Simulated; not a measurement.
# A workflow on C2H2S (SMILES C#CS)

We compute a geometry optimisation (singlet C2H2S, HF/def2-mTZVP), then the harmonic vibrations (singlet C2H2S, HF/def2-mTZVP), then a single-point energy (singlet C2H2S, B3LYP-D3(BJ)-ATM/6-31G**), then a single-point energy (doublet C2H2S+, UB3LYP-D3(BJ)-ATM/6-31G**), then a geometry optimisation (doublet C2H2S+, UHF/def2-mTZVP) of C2H2S. 

The results are computed with an electronic-structure code.

**1. The structure to begin with**

C2H2S has 5 atoms, charge 0, and is taken as a singlet. As SMILES, `C#CS`. All atoms were displaced at random from a relaxed shape. The run starts from this shape.

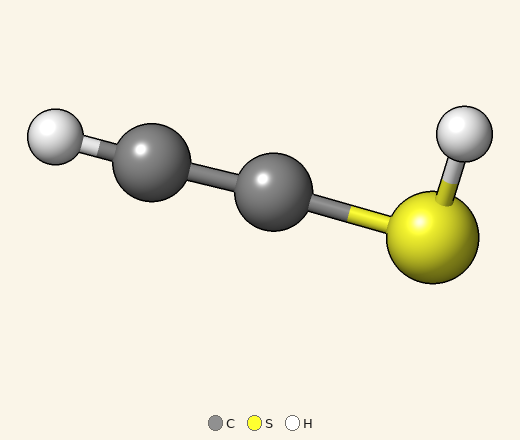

Viewed from a chosen angle; carbon grey, sulfur yellow, hydrogen white.

**2. A geometry optimisation at HF/def2-mTZVP (run 1)**

molecule.yaml reads:

```yaml
crystal:
  periodic: [false, false, false]
  atoms:
    - {symbol: C, position_ang: [-1.256387, -0.408038, -0.032780]}
    - {symbol: C, position_ang: [0.062483, -0.342489, -0.026553]}
    - {symbol: S, position_ang: [1.795409, -0.184321, 0.141348]}
    - {symbol: H, position_ang: [-2.305992, -0.406680, -0.022647]}
    - {symbol: H, position_ang: [1.804784, 1.126918, -0.206809]}
basis:
  gaussian:
    orbitals: def2-mTZVP
hamiltonian:
  xc: hf
relax: {}
```

Run with:

```
$ dft run molecule.yaml --threads 1 --pin off --max-ram 2610MiB --events-out events.jsonl --progress --plain --runs-dir runs
```

Output:

```text
Warning: RAYON_NUM_THREADS=1 ignored (pool sized by the plan → 1); use --threads N
The last accepted step is kept in runs//last_step.txt (removed where the run ends without a failure and the disk answers)
[... 55 lines left out ...]
Total energy: -12908.38397453 eV, -474.3743614471 hartree
[... 5 lines left out ...]
Dipole moment:    -0.077787     0.206127    -0.052712 e Å
```

Wall time 6.3 s (1 thread of Arm Neoverse V1, shared host); peak memory 0.11 GiB.

Steps, from the record of the run:

```
step  energy from the first frame kept (eV)  largest force (eV/Å)
   1                                 0.0000               12.0405
   2                                -0.9406                2.3110
   3                                -0.9622                0.2736
   4                                -0.9709                0.0615
   5                                -0.9714                0.0249
   6                                -0.9715                0.0161
   7                                -0.9715                0.0016
```

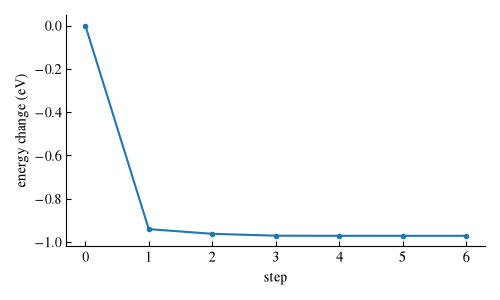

Energy along the run.

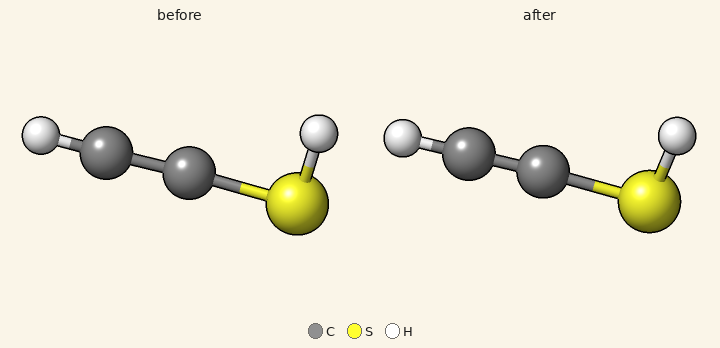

Before and after, at one scale.

After the run. Bond lengths: C1–C2 1.183 Å, C2–S3 1.710 Å, C1–H4 1.055 Å, S3–H5 1.336 Å. Angles: C1–C2–S3 177.3°, C2–C1–H4 180.0°, C2–S3–H5 96.8°.

**3. The harmonic vibrations at HF/def2-mTZVP (run 2)**

run.yaml reads:

```yaml
crystal:
  periodic: [false, false, false]
  atoms:
    - {symbol: C, position_ang: [-1.183274, -0.373007, -0.016359]}
    - {symbol: C, position_ang: [-0.005285, -0.270898, 0.022836]}
    - {symbol: S, position_ang: [1.701831, -0.202115, 0.098271]}
    - {symbol: H, position_ang: [-2.233423, -0.463648, -0.051382]}
    - {symbol: H, position_ang: [1.820448, 1.095057, -0.200807]}
basis:
  gaussian: {orbitals: def2-mTZVP}
hamiltonian: {xc: hf}
phonons: {temperatures: {t_min: 300, t_max: 1500, t_step: 300}}
```

Run with:

```
$ dft run run.yaml --threads 1 --pin off --max-ram 2610MiB --events-out events.jsonl --progress --plain --runs-dir runs
```

Output:

```text
Warning: RAYON_NUM_THREADS=1 ignored (pool sized by the plan → 1); use --threads N
[... 169 lines left out ...]
Total energy: -12908.38397128 eV, -474.3743613277 hartree
[... 5 lines left out ...]
Dipole moment:    -0.077787     0.206127    -0.052712 e Å
Vibrations: 333.99 400.49 736.56 766.34 867.86 1076.49 2342.49 2836.27 3617.44 cm⁻¹, zero-point energy 0.804529 eV
```

Run time: 17 s. Hardware: 1 thread of Arm Neoverse V1, shared host; peak memory 0.1 GiB.

**4. The energy at B3LYP-D3(BJ)-ATM/6-31G(d,p) (Cartesian functions) (run 3)**

run.yaml reads:

```yaml
crystal:
  periodic: [false, false, false]
  atoms:
    - symbol: C
      position_ang: [-1.183274, -0.373007, -0.016359]
    - symbol: C
      position_ang: [-0.005285, -0.270898, 0.022836]
    - symbol: S
      position_ang: [1.701831, -0.202115, 0.098271]
    - symbol: H
      position_ang: [-2.233423, -0.463648, -0.051382]
    - symbol: H
      position_ang: [1.820448, 1.095057, -0.200807]
basis:
  gaussian: {orbitals: 6-31G_st__st_.json}
hamiltonian: {xc: {name: B3LYP}, dispersion: d3bjatm}
output: {orbitals: {seedname: orbitals}}
```

The basis set 6-31G** is read from a file made from the Basis Set Exchange's data (not shown).

Run with:

```
$ dft run run.yaml --threads 1 --pin off --max-ram 2610MiB --events-out events.jsonl --progress --plain --runs-dir runs
```

Output:

```text
Warning: RAYON_NUM_THREADS=1 ignored (pool sized by the plan → 1); use --threads N
Functional definition: B3LYP
  name "B3LYP"
  parameter a0 = 0.2
  parameter ax = 0.72
  parameter ac = 0.81
  exchange = (1 - a0 - ax)*slater_x + ax*b88_x + a0*exact_x
  correlation = (1 - ac)*vwn_rpa_c + ac*lyp_c
647 factors; their error is unknown
mean field evaluation 1: about -12935.5137 eV, gradient 3.9e1 eV
mean field evaluation 2: about -12933.3400 eV, gradient 4.7e1 eV
mean field evaluation 4: about -12939.3987 eV, gradient 5.5e0 eV
mean field evaluation 8: about -12939.4679 eV, gradient 3.1e-2 eV
mean field -12939.50920215 eV, -475.5181924647 hartree, gradient 8.3e-5 eV, S^2 0.000000; 0 other end points of the search recorded, 0 dependent functions left out
reference -12939.50938685 eV, -475.5181992524 hartree; 15, 15 occupied and 44, 44 virtual orbitals, 647 factors
Total energy: -12939.66128616 eV, -475.5237814490 hartree
```

Run time: 1.1 s. Hardware: 1 thread of Arm Neoverse V1, shared host; peak memory 0.1 GiB.

**5. The doublet cation: the energy at UB3LYP-D3(BJ)-ATM/6-31G(d,p) (Cartesian functions) (run 4)**

in.yaml reads:

```yaml
crystal:
  periodic: [false, false, false]
  atoms:
    - {symbol: C, position_ang: [-1.183274, -0.373007, -0.016359]}
    - {symbol: C, position_ang: [-0.005285, -0.270898, 0.022836]}
    - {symbol: S, position_ang: [1.701831, -0.202115, 0.098271]}
    - {symbol: H, position_ang: [-2.233423, -0.463648, -0.051382]}
    - {symbol: H, position_ang: [1.820448, 1.095057, -0.200807]}
basis:
  gaussian: {orbitals: 6-31G_st__st_.json}
magnetization: {spin_polarized: true, initial_magnetization: 1}
hamiltonian: {xc: {name: B3LYP}, dispersion: d3bjatm}
total_charge: 1
```

The basis set 6-31G** is read from a file made from the Basis Set Exchange's data (not shown).

Run with:

```
$ dft run in.yaml --threads 1 --pin off --max-ram 2610MiB --events-out events.jsonl --progress --plain --runs-dir runs
```

Output (excerpt; [...] marks lines left out):

```text
Warning: RAYON_NUM_THREADS=1 ignored (pool sized by the plan → 1); use --threads N
[... 7 set-up lines as earlier in the session ...]
562 factors; integrals over basis functions are off by at most 8.8e-4 eV
mean field evaluation 1: about -12921.1028 eV, gradient 4.0e1 eV
mean field evaluation 2: about -12886.7243 eV, gradient 8.1e1 eV
mean field evaluation 4: about -12929.3126 eV, gradient 1.2e1 eV
mean field evaluation 8: about -12930.2701 eV, gradient 5.3e-1 eV
mean field evaluation 16: about -12930.2721 eV, gradient 3.0e-4 eV
mean field -12930.27208208 eV, -475.1787345631 hartree, gradient 6.5e-5 eV, S^2 0.759288; 2 other end points of the search recorded, 0 dependent functions left out
reference -12930.27225876 eV, -475.1787410561 hartree; 15, 14 occupied and 44, 45 virtual orbitals, 562 factors
Total energy: -12930.42415807 eV, -475.1843232526 hartree
```

Wall time 2.4 s (1 thread of Arm Neoverse V1, shared host); peak memory 0.12 GiB.

**6. The doublet cation: a structure relaxation at UHF/def2-mTZVP (run 5)**

input.yaml reads:

```yaml
crystal:
  periodic: [false, false, false]
  atoms:
    - {symbol: C, position_ang: [-1.183274, -0.373007, -0.016359]}
    - {symbol: C, position_ang: [-0.005285, -0.270898, 0.022836]}
    - {symbol: S, position_ang: [1.701831, -0.202115, 0.098271]}
    - {symbol: H, position_ang: [-2.233423, -0.463648, -0.051382]}
    - {symbol: H, position_ang: [1.820448, 1.095057, -0.200807]}
basis:
  gaussian: {orbitals: def2-mTZVP}
total_charge: 1
hamiltonian: {xc: hf}
relax: {}
magnetization: {spin_polarized: true, initial_magnetization: 1}
```

Run with:

```
$ dft run input.yaml --threads 1 --pin off --max-ram 2610MiB --events-out events.jsonl --progress --plain --runs-dir runs
```

Output (excerpt; [...] marks lines left out):

```text
Warning: RAYON_NUM_THREADS=1 ignored (pool sized by the plan → 1); use --threads N
[... 1 set-up line as earlier in the session ...]
[... 57 lines left out ...]
Total energy: -12900.00709741 eV, -474.0665168908 hartree
[... 5 lines left out ...]
Dipole moment:    -0.185855     0.219821    -0.061738 e Å
```

Run time: 9 s. Hardware: 1 thread of Arm Neoverse V1, shared host; peak memory 0.12 GiB.

Step by step:

| step | energy from the first frame kept (eV) | largest force (eV/Å) |
| --- | --- | --- |
| 1 | 0.0000 | 5.3799 |
| 2 | -0.1357 | 2.0514 |
| 3 | -0.1690 | 0.4773 |
| 4 | -0.1724 | 0.0531 |
| 5 | -0.1726 | 0.0358 |
| 6 | -0.1728 | 0.0207 |
| 7 | -0.1729 | 0.0013 |

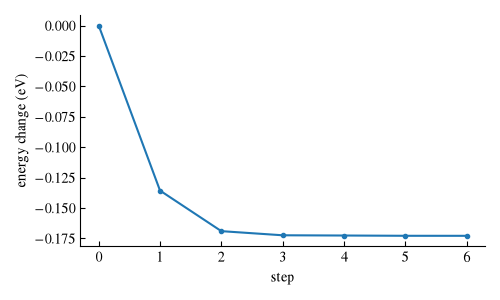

Energy along the run.

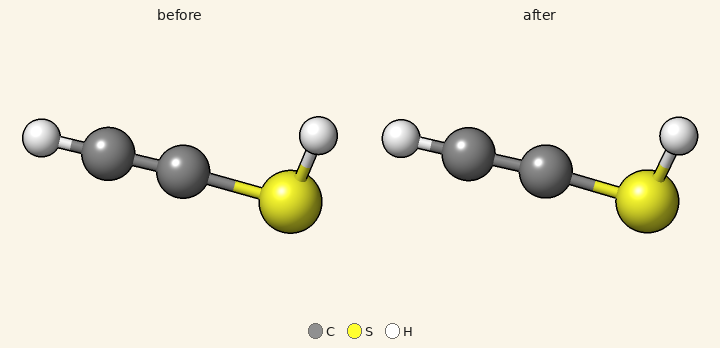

Before and after, at one scale.

After the run. Bond lengths: C1–C2 1.218 Å, C2–S3 1.623 Å, C1–H4 1.063 Å, S3–H5 1.347 Å. Angles: C1–C2–S3 175.5°, C2–C1–H4 179.6°, C2–S3–H5 98.2°.

**7. Outcome**

| quantity | value |
| --- | --- |
| run 1, HF/def2-mTZVP: total energy at the end | -474.37436 Eh |
| run 1, HF/def2-mTZVP: dipole moment | 1.09 D |
| run 2, HF/def2-mTZVP: largest force on an atom | 0.002 eV/Å |
| run 2, HF/def2-mTZVP: lowest harmonic wavenumber | 334 cm⁻¹ |
| run 2, HF/def2-mTZVP: highest harmonic wavenumber | 3617 cm⁻¹ |
| run 2, HF/def2-mTZVP: zero-point energy | 77.6 kJ/mol |
| run 3, B3LYP-D3(BJ)-ATM/6-31G**: total energy | -475.52378 Eh |
| run 3, B3LYP-D3(BJ)-ATM/6-31G**: HOMO energy | -6.56 eV |
| run 3, B3LYP-D3(BJ)-ATM/6-31G**: LUMO energy | 0.05 eV |
| run 3, B3LYP-D3(BJ)-ATM/6-31G**: HOMO–LUMO gap | 6.62 eV |
| run 3, B3LYP-D3(BJ)-ATM/6-31G**: dispersion energy | -14.66 kJ/mol |
| doublet cation, run 4: total energy | -475.18432 Eh |
| doublet cation, run 4: dispersion energy | -14.66 kJ/mol |
| doublet cation, run 4: ⟨S²⟩ | 0.759 |
| doublet cation, run 5: total energy at the end | -474.06652 Eh |
| doublet cation, run 5: ⟨S²⟩ | 0.925 |
| vertical ionisation energy (to the doublet cation), B3LYP-D3(BJ)-ATM/6-31G** | 9.237 eV |
| adiabatic ionisation energy (to the doublet cation, no zero-point term), HF/def2-mTZVP | 8.377 eV |

In words: At B3LYP-D3(BJ)-ATM/6-31G**: removing an electron at fixed nuclei costs 9.24 eV (213 kcal/mol). −ε(HOMO) before ionisation, 6.56 eV, is 2.67 eV below this ionisation energy. At HF/def2-mTZVP: the adiabatic ionisation energy (to the doublet cation, no zero-point term) is 8.38 eV (808 kJ/mol). The optimisation (run 1, HF/def2-mTZVP) took 6 steps and changed the energy by -0.972 eV. All 9 modes (run 2, HF/def2-mTZVP) are real, so the shape is a minimum at this level. Mulliken charges (run 2, HF/def2-mTZVP) run from -0.47 on C2 to +0.34 on H4; they depend strongly on the basis.
